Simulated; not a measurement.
A series of calculations on BH$_{4}$F

## 1. Relaxation

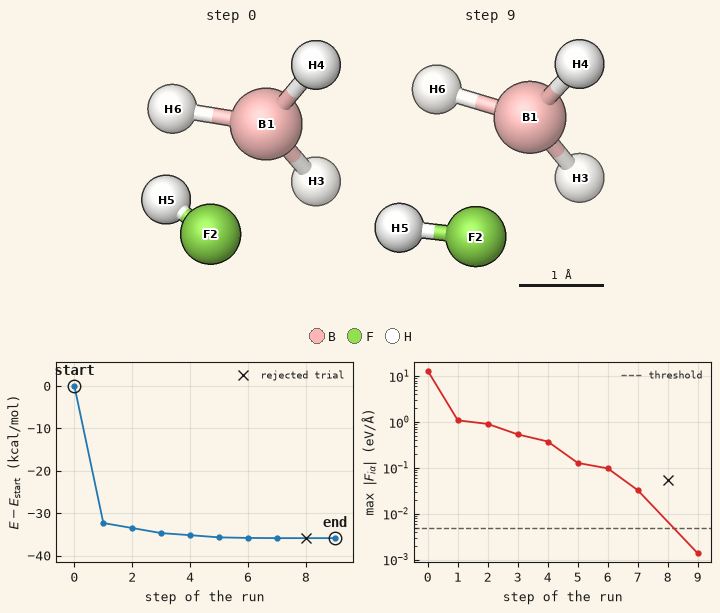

First and last geometry of a relaxation of BH₄F (started from a transition state, displaced along its imaginary mode), with the history of the run. A ball-and-stick model, seen from a free direction.

Theory: RKS PBE0-D4/def2-TZVP.

Input
```yaml
crystal:
  periodic: [false, false, false]
  atoms:
    - {symbol: B, position_ang: [-0.512607, 0.043529, -0.157798]}
    - {symbol: F, position_ang: [1.351176, 0.118304, 0.042744]}
    - {symbol: H, position_ang: [-0.601519, -0.564283, -1.206090]}
    - {symbol: H, position_ang: [-0.793317, 1.223712, -0.089716]}
    - {symbol: H, position_ang: [0.978345, -0.264904, 0.592522]}
    - {symbol: H, position_ang: [-0.422079, -0.556259, 0.818338]}
basis:
  gaussian: {orbitals: def2-TZVP}
hamiltonian: {xc: pbe0, dispersion: d4}
relax: {f_tol: 0.005, max_steps: 200}
```

Launched with:
```bash
dft run in.yaml --threads 2 --pin off --events-out ev --progress --plain --max-ram 4352MiB
```

Question: What do the curves and the structures tell?

Answer: It converged. The atom that moves furthest after the best rigid fit is H5 (0.54 Å). Largest moves by element: H 0.54 Å, B 0.12 Å, F 0.08 Å. Among the contacts that change: B1–H5 1.697 → 2.354 Å, F2–H5 0.767 → 0.926 Å, B1–F2 1.876 → 2.008 Å, B1–H6 1.149 → 1.202 Å. After 8 accepted moves (9 points after the start) the energy has fallen by 35.9 kcal/mol. The largest force component goes from 13 to 0.0014 eV/Å. The line search rejected the trial step at point 8 of the run, counted from 0.

```csv
step,"E − E(0), kcal/mol","largest force component, eV/Å",note
0,0.00,13.1016,
1,-32.30,1.0921,
2,-33.48,0.9103,
3,-34.68,0.5379,
4,-35.17,0.3765,
5,-35.68,0.1282,
6,-35.82,0.0976,
7,-35.86,0.0326,
8,-35.86,0.0547,rejected
9,-35.86,0.0014,
```

## 2. Relaxation

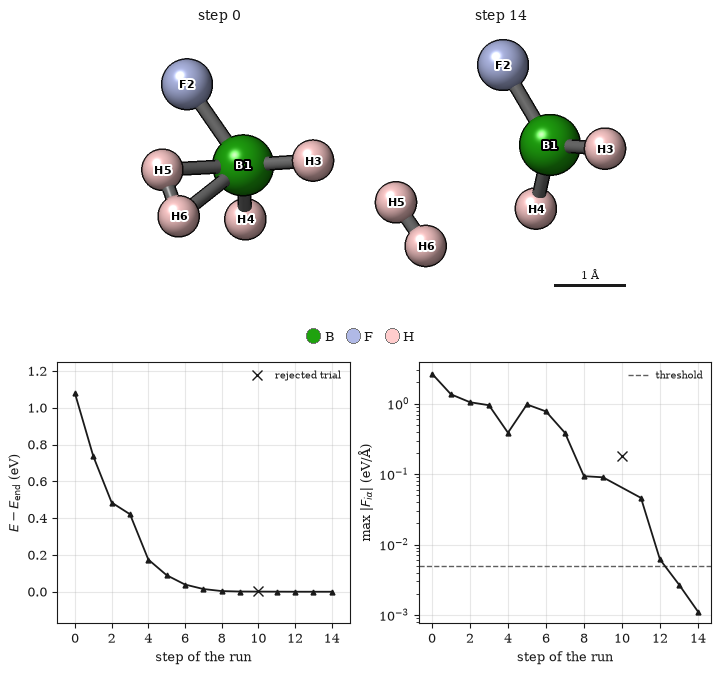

First and last geometry of a relaxation of BH4F (started from a transition state, displaced along its imaginary mode), with the history of the run. Style: ball-and-stick. Shown from a free direction.

The calculation used an electronic-structure code, RKS PBE0-D4/def2-TZVP. Settings: force threshold 0.005 eV/Å; at most 200 steps.

> What do the curves and the structures tell?

It converged. The atom that moves furthest after the best rigid fit is H5 (1.02 Å). By element the largest moves are H 1.02 Å, F 0.70 Å, B 0.59 Å. Near-neighbour distances that change, for instance: B1–H5 1.333 → 2.854 Å, B1–H6 1.460 → 2.847 Å, B1–F2 1.394 → 1.318 Å, H5–H6 0.722 → 0.747 Å. Bonds break, among them: B1–H5 (1.33 → 2.85 Å), B1–H6 (1.46 → 2.85 Å). Among the angles between lasting bonds that change: H3–B1–H4 117.7° → 124.2°. After 13 accepted moves (14 points after the start) the energy has fallen by 1.078 eV. Largest force component: 2.7 eV/Å at the start, 0.0011 eV/Å at the end. The line search rejected the trial step at point 10 of the run, counted from 0.

## 3. Reaction

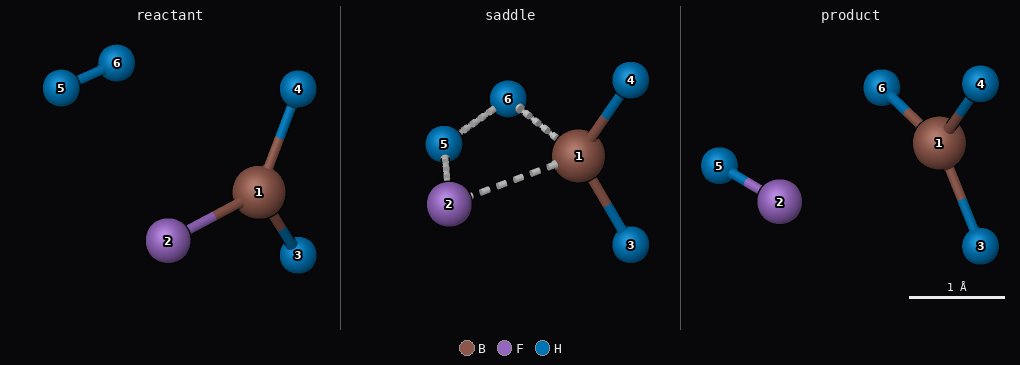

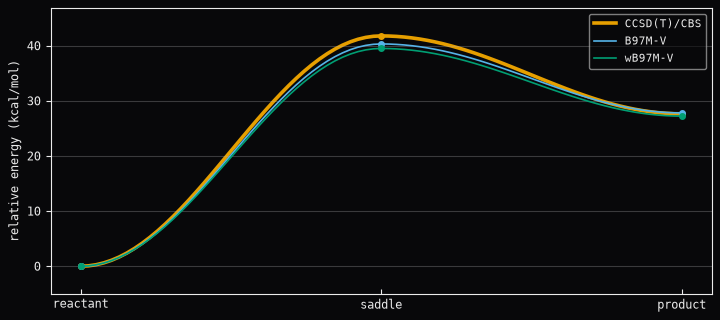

A reaction step of BH₄F, with its energy diagram. The picture is a ball-and-stick view, seen at a tilt. Dashed sticks mark bonds that form or break.

Stationary points at PBE0-D4/def2-TZVP, single-point energies with CCSD(T)/CBS, B97M-V, wB97M-V (def2-TZVPP where no basis is named). The energies are electronic, without zero-point or thermal terms, and both ends are the relaxed geometries reached downhill from the saddle, with any fragments still in contact. CCSD(T)/CBS stands for a frozen-core estimate: MP2 correlation extrapolated from def2-TZVPP and def2-QZVPP, CCSD(T) minus MP2 from the smaller set.

What happens, and what does it cost?

Counted by bonded pieces, the reactant holds BH₂F + H₂ and the product holds BH₃ + HF. From the reactant over the saddle to the product, bonds form: B1–H6 (2.85 → 1.30 → 1.20 Å), F2–H5 (3.07 → 1.13 → 0.93 Å). Bonds break: B1–F2 (1.32 → 1.63 → 2.01 Å), H5–H6 (0.75 → 1.08 → 2.25 Å). The saddle has one imaginary mode, 1102i cm⁻¹. The end the reactant keeps a soft imaginary mode of 53i cm⁻¹, so it isn't quite a minimum. With CCSD(T)/CBS the barrier is 41.8 kcal/mol from the reactant and 14.1 kcal/mol from the product, and the product lies 27.6 kcal/mol above the reactant.

```tsv
level	barrier from the reactant (kcal/mol)	barrier from the product (kcal/mol)	the product less the reactant (kcal/mol)
CCSD(T)/CBS	41.8	14.1	27.6
B97M-V	40.3	12.5	27.8
wB97M-V	39.5	12.3	27.2
```

Against CCSD(T)/CBS, B97M-V comes closest on the barrier from the reactant (−1.5 kcal/mol) and wB97M-V misses most (−2.3 kcal/mol).

Limits of the set-up: the start holds two separate molecules, 2.8 Å apart at their closest, whose relative position is a soft coordinate.

## 4. Path

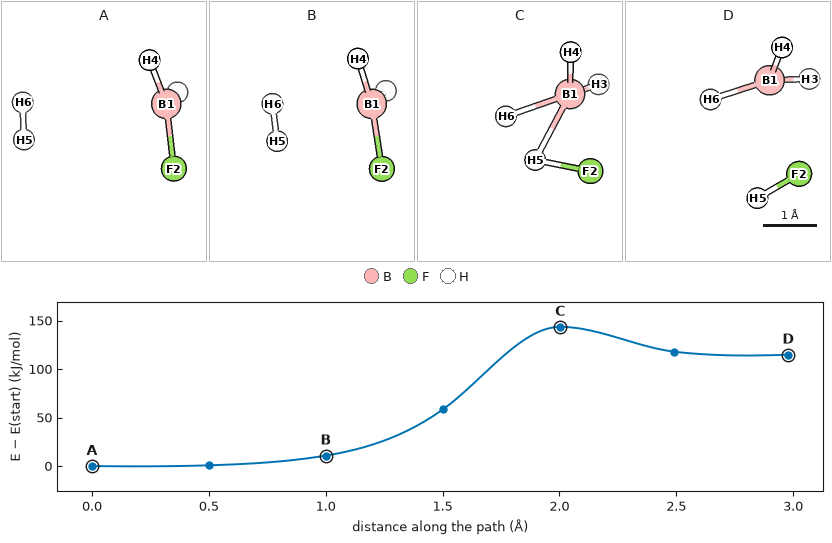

NEB run on BH$_{4}$F, made up of BH$_{2}$F and H2. Images are numbered from 0 (start) to 6 (end). Frames A to D are images 0, 2, 4, 6. A ball-and-stick model, seen at a tilt.

Method: RKS PBE0-D4/def2-SVP. Settings: 5 movable images; climbing image.

What happens along the path, and what is the barrier?

Breaking: B1–F2 (1.32 → 1.63 at the top → 2.01 Å), H5–H6 (0.75 → 1.09 at the top → 2.25 Å). Forming: B1–H6 (2.85 → 1.31 at the top → 1.20 Å), F2–H5 (3.07 → 1.13 at the top → 0.93 Å). Forward barrier 143.6 kJ/mol, backward barrier 28.7 kJ/mol, with image 4 at the top; the reaction energy is +114.9 kJ/mol. The band converged in 9 iterations. The largest component of the band force went from 4.9 to 0.043 eV/Å. The climbing image converged on the top of the path. The largest force component is 0.52 eV/Å at the start and 0.33 eV/Å at the end; unless such forces sit on atoms held in place, that end is no minimum, and the barrier measured from it can be far off.

Limits of the set-up: the start holds two separate molecules, 2.8 Å apart at their closest, whose relative position is a soft coordinate.

Cost: 27 s on 2 threads of Arm Neoverse V2, on a shared host.
